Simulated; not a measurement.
Os16O3: geometry relaxation (part 1 of 5)

The run: geometry relaxation of Os16O3 (slab, 19 atoms in the cell). Method and program: DFT PBE+D3(BJ), scalar-relativistic, plane waves, PAW, no spin polarisation.

The structure derives from an entry of the Crystallography Open Database. The input holds or restrains some coordinates. It belongs to a series of runs on one base structure; here: 1 O3 a cell, flat, over a bridge Os-Os site.

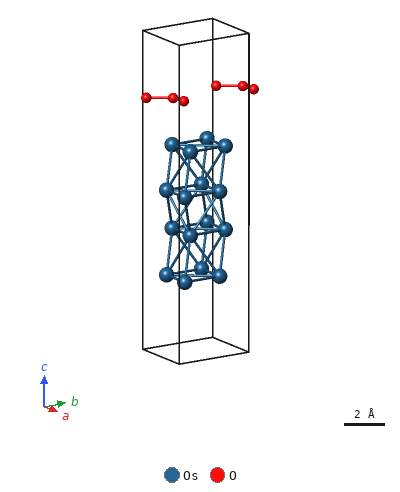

The input geometry (ball-and-stick view of the cell of the calculation, with the vacuum cut short, seen slightly off an axis).

## Input file
```yaml
crystal:
  lattice:
    - [5.4699229141, 0.0, 0.0]
    - [-2.734961457, 4.7370922003, 0.0]
    - [0.0, 0.0, 24.4902484423]
  atoms:
    - { symbol: Os, position: [0.3333333333, 0.1666666667, 0.3266606306] }
    - { symbol: Os, position: [0.3333333333, 0.6666666667, 0.3266606306] }
    - { symbol: Os, position: [0.8333333333, 0.1666666667, 0.3266606306] }
    - { symbol: Os, position: [0.8333333333, 0.6666666667, 0.3266606306] }
    - { symbol: Os, position: [0.1666666667, 0.3333333333, 0.414998491] }
    - { symbol: Os, position: [0.1666666667, 0.8333333333, 0.414998491] }
    - { symbol: Os, position: [0.6666666667, 0.3333333333, 0.414998491] }
    - { symbol: Os, position: [0.6666666667, 0.8333333333, 0.414998491] }
    - { symbol: Os, position: [0.3333333333, 0.1666666667, 0.5039760382] }
    - { symbol: Os, position: [0.3333333333, 0.6666666667, 0.5039760382] }
    - { symbol: Os, position: [0.8333333333, 0.1666666667, 0.5039760382] }
    - { symbol: Os, position: [0.8333333333, 0.6666666667, 0.5039760382] }
    - { symbol: Os, position: [0.1666666667, 0.3333333333, 0.5898257833] }
    - { symbol: Os, position: [0.1666666667, 0.8333333333, 0.5898257833] }
    - { symbol: Os, position: [0.6666666667, 0.3333333333, 0.5898257833] }
    - { symbol: Os, position: [0.6666666667, 0.8333333333, 0.5898257833] }
    - { symbol: O, position: [0.4166666667, 0.8333333333, 0.7082402619] }
    - { symbol: O, position: [0.6472739575, 1.0967418938, 0.7082402619] }
    - { symbol: O, position: [0.8863559232, 1.1265012954, 0.7082402619] }
basis:
  ecutwfc: 420
kpoints:
  mp_grid: { grid: [4, 4, 1] }
hamiltonian:
  xc: pbe
  dispersion: d3bj
scf:
  occupations: { method: gaussian, width: 0.1 }
output:
  forces: true
  eigenvalues: true
  write_density: true
  write_potential: true
  elf: true
  volumetric_format: npy
relax:
  adjacent_minimum: "off"
  f_tol: 0.04
  max_steps: 100
  constraints: [{ sites: [0, 1, 2, 3, 4, 5, 6, 7] }]
efield:
  axis: 3
  dipole_correction: true
  ramp_width: 0.04
```

Hardware: 4 threads of AMD EPYC (Zen 5), 32 GiB of memory available, shared host.

Run as:
```bash
dft run input.yaml --threads 4 --pin off --max-ram 10240MiB --backend cpu --events-out ev --progress --plain --runs-dir out
```

## The program's output
```
Engine: dft, x86_64-unknown-linux-gnu
Pseudopotentials: kind: paw
Pseudopotential: Os, paw, valence charge 16, recommended cutoff 420 eV (normal), Os.paw
Pseudopotential: O, paw, valence charge 6, recommended cutoff 420 eV (normal), O.paw
Functional definition: PBE
  parameter kappa = 0.804
  parameter beta = 0.06672455060314922
  exchange = pbe_x(kappa = kappa, mu = beta*pi^2/3)
  correlation = pbe_c(beta = beta)
Crystal: 19 atoms, lattice volume = 634.580 Å³
Basis set: ecut = 420 eV, 12339 PW (Γ), exchange–correlation on 80×80×360 points (8 copies of the dense FFT grid, shifted against one another)
Bands: 165, of which v1, the nominal top of the filled ones, is band 137 counted from 1 (136 counted from 0)
Symmetry: 1 space group operations
Space group: P1 (ITA 1), of the structure as read, at distance tolerance 8.6e-5 Å
k-points: 10 of 16 (time reversal used)
Non-local potential: Os, projectors of the file, l = 0: 3, l = 1: 2, l = 2: 2, l = 3: 1
Non-local potential: O, projectors of the file, l = 0: 2, l = 1: 2, l = 2: 1
PAW form: soft (Blöchl's): semilocal exchange-correlation on the pseudo side does not see the compensation charge
PAW one-centre angular grid: Os, 590 points (default); XC on 64 Gauss nodes
PAW one-centre angular grid: O, 110 points (default); XC on 64 Gauss nodes
Initial density: superposition of atomic densities (neutral atoms: chi_scale 0, normalization atom), corrected by the library's trained network
Initial wavefunctions: pseudopotential atomic-orbital guess
Functional: x = pbe(κ = 0.804, μ = 0.2195149727645171), c = pbe(β = 0.06672455060314922)
SCF iter   1: F=—  HF=-183844.625429 eV  |F-HF|=—  |Δ(HF+E_count)|=         —  Δρ=1.06e-2  dr2=9.55e0  ethr=1.77e-3  p=-0.118 e·Å  D=-3.37e-2 V/Å  ΔV_dip=0.82 eV  dr2_dipole=5.39e0  V_vac-E_F(+/−)=6.32/5.49 eV  ⟨swp⟩=8.1  Hψ=7474  notcnv=0  defer=3
efield: sawtooth ramp at fractional position 0.9975 (placed from the atoms, in the widest stretch of the axis that holds none; the zero of the levels goes with the place), width 0.0400; the density the first Hamiltonian is built on has a dipole p = -0.118 e·Å; the dipole correction subtracts the counter field D = -3.37e-2 V/Å, which shifts the + side's vacuum level by +0.82 eV against the − side's; the planar-averaged density in the ramp window peaks in size at 1.7e-4 e/Å³
preconditioner: auto → LDOS  [metal: Δε(μ)=0.017 eV  Ē_g=5.918 eV  σ=0.100 eV  W_gap=0.09  n_scr=138 (ndim 8)  ℏωp=17.7 eV  f_vac=0.535  D(μ)=24.75/eV (n_scr^D=194)  β→1.0]
SCF iter   2: F=—  HF=-183844.538867 eV  |F-HF|=—  |Δ(HF+E_count)|=   8.66e-2  Δρ=4.54e-3  dr2=8.58e-1  ethr=1.77e-3  p=-0.139 e·Å  D=-3.95e-2 V/Å  ΔV_dip=0.97 eV  dr2_dipole=2.78e-1  V_vac-E_F(+/−)=6.40/5.44 eV  ⟨swp⟩=1.9  Hψ=1913  notcnv=0  defer=21
SCF iter   3: F=—  HF=-183844.540179 eV  |F-HF|=—  |Δ(HF+E_count)|=   1.31e-3  Δρ=2.35e-3  dr2=2.35e-1  ethr=3.13e-4  p=-0.143 e·Å  D=-4.09e-2 V/Å  ΔV_dip=1.00 eV  dr2_dipole=9.10e-2  V_vac-E_F(+/−)=6.48/5.48 eV  ⟨swp⟩=2.0  Hψ=1978  notcnv=0  defer=66
SCF iter   4: F=—  HF=-183844.530188 eV  |F-HF|=—  |Δ(HF+E_count)|=   9.99e-3  Δρ=5.73e-4  dr2=1.82e-2  ethr=8.59e-5  p=-0.148 e·Å  D=-4.21e-2 V/Å  ΔV_dip=1.03 eV  dr2_dipole=7.32e-3  V_vac-E_F(+/−)=6.46/5.42 eV  ⟨swp⟩=1.7  Hψ=1545  notcnv=0  defer=66
SCF iter   5: F=—  HF=-183844.532672 eV  |F-HF|=—  |Δ(HF+E_count)|=   2.48e-3  Δρ=2.83e-4  dr2=1.30e-3  ethr=6.63e-6  p=-0.149 e·Å  D=-4.26e-2 V/Å  ΔV_dip=1.04 eV  dr2_dipole=8.51e-6  V_vac-E_F(+/−)=6.45/5.41 eV  ⟨swp⟩=2.0  Hψ=2322  notcnv=0  defer=30
SCF iter   6: F=—  HF=-183844.532594 eV  |F-HF|=—  |Δ(HF+E_count)|=   7.75e-5  Δρ=1.32e-4  dr2=1.74e-4  ethr=4.75e-7  p=-0.149 e·Å  D=-4.25e-2 V/Å  ΔV_dip=1.04 eV  dr2_dipole=4.14e-8  V_vac-E_F(+/−)=6.45/5.41 eV  ⟨swp⟩=2.8  Hψ=2899  notcnv=0  defer=30
SCF iter   7: F=-183844.532686 eV  HF=-183844.532657 eV  |F-HF|=2.91e-5  |Δ(HF+E_count)|=   6.22e-5  Δρ=5.75e-5  dr2=2.63e-5  ethr=1.46e-8  p=-0.149 e·Å  D=-4.25e-2 V/Å  ΔV_dip=1.04 eV  dr2_dipole=4.15e-7  V_vac-E_F(+/−)=6.45/5.41 eV  ⟨swp⟩=21.7  Hψ=17948  notcnv=0
SCF 1 converged in 7 iterations: F = -183844.532686 eV  dr2 = 2.63e-5
  greatest PAW one-centre occupation: 1.000 electrons in one spin orbital (limit 2), on the Os atom at site 11 (counted from 0), in its partial waves of l = 0
relax step   1: F+E_penalty+E_count = -183844.53268569 eV  Δ(F+E_penalty+E_count) = +0.000e0 eV  max|allowed force component| = 3.002e0 eV/Å  Δτ_max = 0.0000 Å  (7 SCF iters, dr2 threshold 4.00e-5 eV, accepted)
Initial density: handed on by an earlier stage of this run
Initial wavefunctions: those handed on with the density
iter 1 solved again at ethr=4.24e-4 eV; its pass at ethr=3.10e-3 eV (dr2=1.16e0 eV) is discarded
SCF iter   1: F=—  HF=-183844.998679 eV  |F-HF|=—  |Δ(HF+E_count)|=         —  Δρ=1.66e-2  dr2=1.21e0  ethr=4.24e-4  p=-0.149 e·Å  D=-4.25e-2 V/Å  ΔV_dip=1.04 eV  dr2_dipole=2.79e-1  V_vac-E_F(+/−)=6.45/5.41 eV  ⟨swp⟩=1.0  Hψ=6458  notcnv=0  defer=31
efield: sawtooth ramp at fractional position 0.9975 (handed on by an earlier solve), width 0.0400; the density the first Hamiltonian is built on has a dipole p = -0.149 e·Å; the dipole correction subtracts the counter field D = -4.25e-2 V/Å, which shifts the + side's vacuum level by +1.04 eV against the − side's; the planar-averaged density in the ramp window peaks in size at 4.9e-6 e/Å³
preconditioner: auto → LDOS  [metal: Δε(μ)=0.003 eV  Ē_g=5.865 eV  σ=0.100 eV  W_gap=0.02  n_scr=138 (ndim 8)  ℏωp=17.7 eV  f_vac=0.533  D(μ)=21.81/eV (n_scr^D=162)  β→1.0]
SCF iter   2: F=—  HF=-183844.883092 eV  |F-HF|=—  |Δ(HF+E_count)|=   1.16e-1  Δρ=6.37e-3  dr2=3.46e-1  ethr=4.24e-4  p=-0.175 e·Å  D=-4.99e-2 V/Å  ΔV_dip=1.22 eV  dr2_dipole=1.33e-1  V_vac-E_F(+/−)=6.62/5.39 eV  ⟨swp⟩=2.7  Hψ=2583  notcnv=0  defer=31
SCF iter   3: F=—  HF=-183844.868434 eV  |F-HF|=—  |Δ(HF+E_count)|=   1.47e-2  Δρ=9.22e-4  dr2=7.78e-3  ethr=1.26e-4  p=-0.168 e·Å  D=-4.78e-2 V/Å  ΔV_dip=1.17 eV  dr2_dipole=1.26e-3  V_vac-E_F(+/−)=6.58/5.41 eV  ⟨swp⟩=2.0  Hψ=2687  notcnv=0  defer=33
SCF iter   4: F=—  HF=-183844.870011 eV  |F-HF|=—  |Δ(HF+E_count)|=   1.58e-3  Δρ=6.38e-4  dr2=6.53e-3  ethr=2.84e-6  p=-0.169 e·Å  D=-4.81e-2 V/Å  ΔV_dip=1.18 eV  dr2_dipole=8.37e-4  V_vac-E_F(+/−)=6.58/5.41 eV  ⟨swp⟩=3.0  Hψ=3343  notcnv=0  defer=33
SCF iter   5: F=—  HF=-183844.868635 eV  |F-HF|=—  |Δ(HF+E_count)|=   1.38e-3  Δρ=1.66e-4  dr2=5.26e-4  ethr=2.38e-6  p=-0.168 e·Å  D=-4.79e-2 V/Å  ΔV_dip=1.17 eV  dr2_dipole=1.78e-4  V_vac-E_F(+/−)=6.58/5.41 eV  ⟨swp⟩=2.0  Hψ=2432  notcnv=0  defer=33
SCF iter   6: F=—  HF=-183844.868776 eV  |F-HF|=—  |Δ(HF+E_count)|=   1.41e-4  Δρ=5.94e-5  dr2=7.03e-5  ethr=1.92e-7  p=-0.168 e·Å  D=-4.78e-2 V/Å  ΔV_dip=1.17 eV  dr2_dipole=4.59e-6  V_vac-E_F(+/−)=6.58/5.41 eV  ⟨swp⟩=2.0  Hψ=2214  notcnv=0  defer=33
SCF iter   7: F=-183844.868806 eV  HF=-183844.868807 eV  |F-HF|=8.48e-7  |Δ(HF+E_count)|=   3.09e-5  Δρ=2.12e-5  dr2=1.04e-5  ethr=2.57e-8  p=-0.168 e·Å  D=-4.78e-2 V/Å  ΔV_dip=1.17 eV  dr2_dipole=8.15e-7  V_vac-E_F(+/−)=6.58/5.41 eV  ⟨swp⟩=24.8  Hψ=16872  notcnv=0
SCF 2 converged in 7 iterations: F = -183844.868806 eV  dr2 = 1.04e-5
  Residual-converged pass: ⟨swp⟩=1.1  Hψ=1691  notcnv=0  max |occ|·‖R‖ = 7.1e-9 eV (tolerance 1.0e-8 eV)  dr2=1.04e-5  dr2_onsite=6.49e-8  max |Δocc| = 1.0e-10
relax step   2: F+E_penalty+E_count = -183844.86880569 eV  Δ(F+E_penalty+E_count) = -3.361e-1 eV  max|allowed force component| = 1.532e0 eV/Å  Δτ_max = 0.1949 Å  (7 SCF iters, dr2 threshold 1.00e-4 eV, accepted)
[... from here on the SCF iterations and repeated set-up lines of each step are left out, up to the last step ...]
SCF 3 converged in 8 iterations: F = -183845.106836 eV  dr2 = 1.47e-6
relax step   3: F+E_penalty+E_count = -183845.10683609 eV  Δ(F+E_penalty+E_count) = -2.380e-1 eV  max|allowed force component| = 1.149e0 eV/Å  Δτ_max = 0.1984 Å  (8 SCF iters, dr2 threshold 1.00e-4 eV, accepted)
SCF 4 converged in 8 iterations: F = -183845.396056 eV  dr2 = 1.69e-6
relax step   4: F+E_penalty+E_count = -183845.39605578 eV  Δ(F+E_penalty+E_count) = -2.892e-1 eV  max|allowed force component| = 1.059e0 eV/Å  Δτ_max = 0.1953 Å  (8 SCF iters, dr2 threshold 1.00e-4 eV, accepted)
SCF 5 converged in 8 iterations: F = -183845.712937 eV  dr2 = 2.26e-6
relax step   5: F+E_penalty+E_count = -183845.71293746 eV  Δ(F+E_penalty+E_count) = -3.169e-1 eV  max|allowed force component| = 1.526e0 eV/Å  Δτ_max = 0.1909 Å  (8 SCF iters, dr2 threshold 1.00e-4 eV, accepted)
SCF 6 converged in 8 iterations: F = -183846.099664 eV  dr2 = 2.25e-6
relax step   6: F+E_penalty+E_count = -183846.09966421 eV  Δ(F+E_penalty+E_count) = -3.867e-1 eV  max|allowed force component| = 1.824e0 eV/Å  Δτ_max = 0.1946 Å  (8 SCF iters, dr2 threshold 1.00e-4 eV, accepted)
SCF 7 converged in 8 iterations: F = -183846.577299 eV  dr2 = 5.21e-6
relax step   7: F+E_penalty+E_count = -183846.57729888 eV  Δ(F+E_penalty+E_count) = -4.776e-1 eV  max|allowed force component| = 1.685e0 eV/Å  Δτ_max = 0.1947 Å  (8 SCF iters, dr2 threshold 1.00e-4 eV, accepted)
SCF 8 converged in 8 iterations: F = -183847.058036 eV  dr2 = 1.14e-5
relax step   8: F+E_penalty+E_count = -183847.05803640 eV  Δ(F+E_penalty+E_count) = -4.807e-1 eV  max|allowed force component| = 1.251e0 eV/Å  Δτ_max = 0.1950 Å  (8 SCF iters, dr2 threshold 1.00e-4 eV, accepted)
SCF 9 converged in 8 iterations: F = -183847.384442 eV  dr2 = 8.81e-6
relax step   9: F+E_penalty+E_count = -183847.38444247 eV  Δ(F+E_penalty+E_count) = -3.264e-1 eV  max|allowed force component| = 1.332e0 eV/Å  Δτ_max = 0.1948 Å  (8 SCF iters, dr2 threshold 1.00e-4 eV, accepted)
SCF 10 converged in 8 iterations: F = -183847.723846 eV  dr2 = 2.54e-6
relax step  10: F+E_penalty+E_count = -183847.72384643 eV  Δ(F+E_penalty+E_count) = -3.394e-1 eV  max|allowed force component| = 7.618e-1 eV/Å  Δτ_max = 0.1950 Å  (8 SCF iters, dr2 threshold 1.00e-4 eV, accepted)
SCF 11 converged in 8 iterations: F = -183848.046315 eV  dr2 = 2.91e-6
relax step  11: F+E_penalty+E_count = -183848.04631538 eV  Δ(F+E_penalty+E_count) = -3.225e-1 eV  max|allowed force component| = 7.062e-1 eV/Å  Δτ_max = 0.1951 Å  (8 SCF iters, dr2 threshold 1.00e-4 eV, accepted)
SCF 12 converged in 7 iterations: F = -183848.325854 eV  dr2 = 2.37e-5
relax step  12: F+E_penalty+E_count = -183848.32585379 eV  Δ(F+E_penalty+E_count) = -2.795e-1 eV  max|allowed force component| = 8.519e-1 eV/Å  Δτ_max = 0.1950 Å  (7 SCF iters, dr2 threshold 1.00e-4 eV, accepted)
SCF 13 converged in 7 iterations: F = -183848.593721 eV  dr2 = 2.05e-6
relax step  13: F+E_penalty+E_count = -183848.59372055 eV  Δ(F+E_penalty+E_count) = -2.679e-1 eV  max|allowed force component| = 8.784e-1 eV/Å  Δτ_max = 0.1950 Å  (7 SCF iters, dr2 threshold 1.00e-4 eV, accepted)
SCF 14 converged in 7 iterations: F = -183848.898752 eV  dr2 = 1.71e-5
relax step  14: F+E_penalty+E_count = -183848.89875166 eV  Δ(F+E_penalty+E_count) = -3.050e-1 eV  max|allowed force component| = 9.060e-1 eV/Å  Δτ_max = 0.1950 Å  (7 SCF iters, dr2 threshold 1.00e-4 eV, accepted)
SCF 15 converged in 7 iterations: F = -183849.134485 eV  dr2 = 1.36e-5
relax step  15: F+E_penalty+E_count = -183849.13448517 eV  Δ(F+E_penalty+E_count) = -2.357e-1 eV  max|allowed force component| = 5.345e-1 eV/Å  Δτ_max = 0.1950 Å  (7 SCF iters, dr2 threshold 1.00e-4 eV, accepted)
SCF 16 converged in 7 iterations: F = -183849.371921 eV  dr2 = 1.87e-5
relax step  16: F+E_penalty+E_count = -183849.37192117 eV  Δ(F+E_penalty+E_count) = -2.374e-1 eV  max|allowed force component| = 7.843e-1 eV/Å  Δτ_max = 0.1919 Å  (7 SCF iters, dr2 threshold 9.94e-5 eV, accepted)
SCF 17 converged in 6 iterations: F = -183849.771171 eV  dr2 = 6.79e-6
relax step  17: F+E_penalty+E_count = -183849.77117064 eV  Δ(F+E_penalty+E_count) = -3.992e-1 eV  max|allowed force component| = 7.268e-1 eV/Å  Δτ_max = 0.1950 Å  (6 SCF iters, dr2 threshold 1.00e-4 eV, accepted)
SCF 18 converged in 6 iterations: F = -183849.874442 eV  dr2 = 5.34e-6
relax step  18: F+E_penalty+E_count = -183849.87444193 eV  Δ(F+E_penalty+E_count) = -1.033e-1 eV  max|allowed force component| = 1.494e0 eV/Å  Δτ_max = 0.1933 Å  (6 SCF iters, dr2 threshold 1.00e-4 eV, accepted)
SCF 19 converged in 5 iterations: F = -183850.118543 eV  dr2 = 2.14e-5
relax step  19: F+E_penalty+E_count = -183850.11854340 eV  Δ(F+E_penalty+E_count) = -2.441e-1 eV  max|allowed force component| = 5.604e-1 eV/Å  Δτ_max = 0.1946 Å  (5 SCF iters, dr2 threshold 1.00e-4 eV, accepted)
SCF 20 converged in 6 iterations: F = -183850.231138 eV  dr2 = 2.21e-6
relax step  20: F+E_penalty+E_count = -183850.23113818 eV  Δ(F+E_penalty+E_count) = -1.126e-1 eV  max|allowed force component| = 2.616e-1 eV/Å  Δτ_max = 0.1949 Å  (6 SCF iters, dr2 threshold 4.42e-5 eV, accepted)
SCF 21 converged in 6 iterations: F = -183850.248518 eV  dr2 = 2.10e-6
relax step  21: F+E_penalty+E_count = -183850.24851831 eV  Δ(F+E_penalty+E_count) = -1.738e-2 eV  max|allowed force component| = 3.104e-1 eV/Å  Δτ_max = 0.1048 Å  (6 SCF iters, dr2 threshold 9.62e-6 eV, accepted)
SCF 22 converged in 5 iterations: F = -183850.259650 eV  dr2 = 1.26e-6
relax step  22: F+E_penalty+E_count = -183850.25965050 eV  Δ(F+E_penalty+E_count) = -1.113e-2 eV  max|allowed force component| = 1.775e-1 eV/Å  Δτ_max = 0.0260 Å  (5 SCF iters, dr2 threshold 2.10e-5 eV, accepted)
SCF 23 converged in 5 iterations: F = -183850.274256 eV  dr2 = 5.49e-6
relax step  23: F+E_penalty+E_count = -183850.27425579 eV  Δ(F+E_penalty+E_count) = -1.461e-2 eV  max|allowed force component| = 3.646e-1 eV/Å  Δτ_max = 0.0310 Å  (5 SCF iters, dr2 threshold 1.03e-5 eV, accepted)
SCF 24 converged in 5 iterations: F = -183850.387929 eV  dr2 = 4.24e-5
relax step  24: F+E_penalty+E_count = -183850.38792930 eV  Δ(F+E_penalty+E_count) = -1.137e-1 eV  max|allowed force component| = 1.388e0 eV/Å  Δτ_max = 0.0931 Å  (5 SCF iters, dr2 threshold 4.35e-5 eV, accepted)
SCF 25 converged in 6 iterations: F = -183851.082923 eV  dr2 = 2.27e-5
relax step  25: F+E_penalty+E_count = -183851.08292316 eV  Δ(F+E_penalty+E_count) = -6.950e-1 eV  max|allowed force component| = 1.914e0 eV/Å  Δτ_max = 0.1948 Å  (6 SCF iters, dr2 threshold 1.00e-4 eV, accepted)
SCF 26 converged in 6 iterations: F = -183851.712606 eV  dr2 = 2.09e-5
relax step  26: F+E_penalty+E_count = -183851.71260559 eV  Δ(F+E_penalty+E_count) = -6.297e-1 eV  max|allowed force component| = 1.422e0 eV/Å  Δτ_max = 0.1984 Å  (6 SCF iters, dr2 threshold 1.00e-4 eV, accepted)
SCF 27 converged in 5 iterations: F = -183852.145990 eV  dr2 = 5.40e-5
relax step  27: F+E_penalty+E_count = -183852.14599042 eV  Δ(F+E_penalty+E_count) = -4.334e-1 eV  max|allowed force component| = 1.157e0 eV/Å  Δτ_max = 0.1950 Å  (5 SCF iters, dr2 threshold 1.00e-4 eV, accepted)
SCF 28 converged in 5 iterations: F = -183852.461163 eV  dr2 = 3.76e-5
relax step  28: F+E_penalty+E_count = -183852.46116284 eV  Δ(F+E_penalty+E_count) = -3.152e-1 eV  max|allowed force component| = 6.199e-1 eV/Å  Δτ_max = 0.2000 Å  (5 SCF iters, dr2 threshold 1.00e-4 eV, accepted)
SCF 29 converged in 5 iterations: F = -183852.544957 eV  dr2 = 4.41e-5
relax step  29: F+E_penalty+E_count = -183852.54495735 eV  Δ(F+E_penalty+E_count) = -8.379e-2 eV  max|allowed force component| = 1.021e-1 eV/Å  Δτ_max = 0.1582 Å  (5 SCF iters, dr2 threshold 1.00e-4 eV, accepted)
SCF 30 converged in 7 iterations: F = -183852.544842 eV  dr2 = 4.34e-8
relax step  30: F+E_penalty+E_count = -183852.54484184 eV  Δ(F+E_penalty+E_count) = +1.155e-4 eV  max|allowed force component| = 1.370e-1 eV/Å  Δτ_max = 0.0219 Å  (7 SCF iters, rejected (line search))
SCF 31 converged in 7 iterations: F = -183852.544997 eV  dr2 = 3.76e-8
relax step  31: F+E_penalty+E_count = -183852.54499704 eV  Δ(F+E_penalty+E_count) = -3.969e-5 eV  max|allowed force component| = 1.015e-1 eV/Å  Δτ_max = 0.0000 Å  (7 SCF iters, accepted)
SCF 32 converged in 7 iterations: F = -183852.544850 eV  dr2 = 3.93e-8
relax step  32: F+E_penalty+E_count = -183852.54485045 eV  Δ(F+E_penalty+E_count) = +1.466e-4 eV  max|allowed force component| = 1.369e-1 eV/Å  Δτ_max = 0.0219 Å  (7 SCF iters, rejected (line search))
SCF iter   1: F=—  HF=-183852.545972 eV  |F-HF|=—  |Δ(HF+E_count)|=         —  Δρ=8.70e-4  dr2=5.96e-3  ethr=2.96e-5  p=-0.182 e·Å  D=-5.18e-2 V/Å  ΔV_dip=1.27 eV  dr2_dipole=1.77e-3  V_vac-E_F(+/−)=6.72/5.45 eV  ⟨swp⟩=2.1  Hψ=2707  notcnv=0  defer=16
efield: sawtooth ramp at fractional position 0.9975 (handed on by an earlier solve), width 0.0400; the density the first Hamiltonian is built on has a dipole p = -0.182 e·Å; the dipole correction subtracts the counter field D = -5.18e-2 V/Å, which shifts the + side's vacuum level by +1.27 eV against the − side's; the planar-averaged density in the ramp window peaks in size at 4.4e-6 e/Å³
preconditioner: auto → LDOS  [metal: Δε(μ)=0.024 eV  Ē_g=6.358 eV  σ=0.100 eV  W_gap=0.13  n_scr=138 (ndim 8)  ℏωp=17.8 eV  f_vac=0.555  D(μ)=18.22/eV (n_scr^D=106)  β→1.0]
SCF iter   2: F=—  HF=-183852.545604 eV  |F-HF|=—  |Δ(HF+E_count)|=   3.69e-4  Δρ=4.54e-4  dr2=1.19e-3  ethr=2.18e-6  p=-0.181 e·Å  D=-5.16e-2 V/Å  ΔV_dip=1.26 eV  dr2_dipole=9.44e-8  V_vac-E_F(+/−)=6.71/5.44 eV  ⟨swp⟩=3.0  Hψ=2887  notcnv=0  defer=20
SCF iter   3: F=—  HF=-183852.545388 eV  |F-HF|=—  |Δ(HF+E_count)|=   2.16e-4  Δρ=1.31e-4  dr2=2.20e-4  ethr=4.33e-7  p=-0.182 e·Å  D=-5.19e-2 V/Å  ΔV_dip=1.27 eV  dr2_dipole=1.80e-5  V_vac-E_F(+/−)=6.72/5.44 eV  ⟨swp⟩=3.0  Hψ=3190  notcnv=0  defer=20
SCF iter   4: F=—  HF=-183852.545345 eV  |F-HF|=—  |Δ(HF+E_count)|=   4.35e-5  Δρ=3.83e-5  dr2=2.04e-5  ethr=8.05e-8  p=-0.182 e·Å  D=-5.19e-2 V/Å  ΔV_dip=1.27 eV  dr2_dipole=5.26e-6  V_vac-E_F(+/−)=6.71/5.44 eV  ⟨swp⟩=2.7  Hψ=2835  notcnv=0  defer=20
SCF iter   5: F=—  HF=-183852.546083 eV  |F-HF|=—  |Δ(HF+E_count)|=   7.38e-4  Δρ=1.09e-5  dr2=2.99e-6  ethr=7.45e-9  p=-0.182 e·Å  D=-5.19e-2 V/Å  ΔV_dip=1.27 eV  dr2_dipole=1.33e-6  V_vac-E_F(+/−)=6.71/5.44 eV  ⟨swp⟩=3.0  Hψ=2926  notcnv=0  defer=20
SCF iter   6: F=—  HF=-183852.546085 eV  |F-HF|=—  |Δ(HF+E_count)|=   2.33e-6  Δρ=4.54e-6  dr2=2.62e-7  ethr=1.09e-9  p=-0.182 e·Å  D=-5.19e-2 V/Å  ΔV_dip=1.27 eV  dr2_dipole=9.75e-8  V_vac-E_F(+/−)=6.71/5.44 eV  ⟨swp⟩=2.1  Hψ=1911  notcnv=0  defer=20
SCF iter   7: F=-183852.546085 eV  HF=-183852.546085 eV  |F-HF|=7.53e-8  |Δ(HF+E_count)|=   3.82e-7  Δρ=1.50e-6  dr2=1.46e-8  ethr=3.65e-11  p=-0.182 e·Å  D=-5.19e-2 V/Å  ΔV_dip=1.27 eV  dr2_dipole=4.38e-9  V_vac-E_F(+/−)=6.71/5.44 eV  ⟨swp⟩=18.3  Hψ=14383  notcnv=0
SCF 33 converged in 7 iterations: F = -183852.546085 eV  dr2 = 1.46e-8
relax step  33: F+E_penalty+E_count = -183852.54608547 eV  Δ(F+E_penalty+E_count) = -1.088e-3 eV  max|allowed force component| = 2.404e-2 eV/Å  Δτ_max = 0.0106 Å  (7 SCF iters, accepted)
```

Cost: the PBE+D3(BJ) relaxation behind this (19 atoms in its input) needed 5.2 min (wall time) on 4 threads of AMD EPYC 9R45 (Zen 5). The machine was shared with other jobs. The program was a development build.
